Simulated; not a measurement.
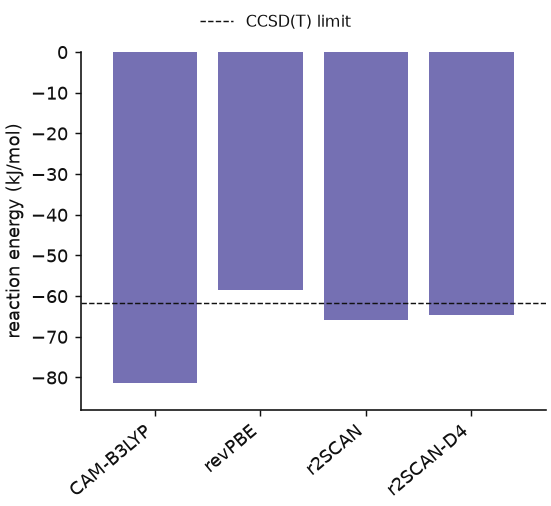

Electronic reaction energy of GeSiH₆S (S[SiH2][GeH3]) + HF (F) → GeSiH₅F (F[SiH2][GeH3]) + H₂S (S) (SMILES in brackets) at several levels (functionals in def2-TZVPP unless a basis is named), isolated molecules at PBE0-D4 triple-zeta geometries, minima by their frequencies, no zero-point or thermal terms. The line is frozen-core CCSD(T) at the basis limit (MP2 extrapolated from triple and quadruple zeta, plus CCSD(T) less MP2 in a smaller set). No dispersion term is added to CAM-B3LYP, revPBE and r2SCAN.

Question: What do zero-point energy and temperature add?

Answer: Zero-point change −2.9 kJ/mol; at 298.15 K and 1 bar the CCSD(T) limit plus thermal terms gives an enthalpy of reaction of −65.9 and a free energy of −68.5 kJ/mol (harmonic PBE0-D4 modes, ideal gas).

Question: Give the values.

Answer:
| level | kJ/mol | less CCSD(T) limit |
| --- | --- | --- |
| CAM-B3LYP | −81.4 | −19.8 |
| revPBE | −58.6 | 3.1 |
| r2SCAN | −65.9 | −4.2 |
| r2SCAN-D4 | −64.6 | −2.9 |
| CCSD(T) limit | −61.7 | 0.0 |

Known limits of this run: no scalar relativity up to krypton; outer-core shells are correlated without core-valence functions, which makes the correlated values less sure.
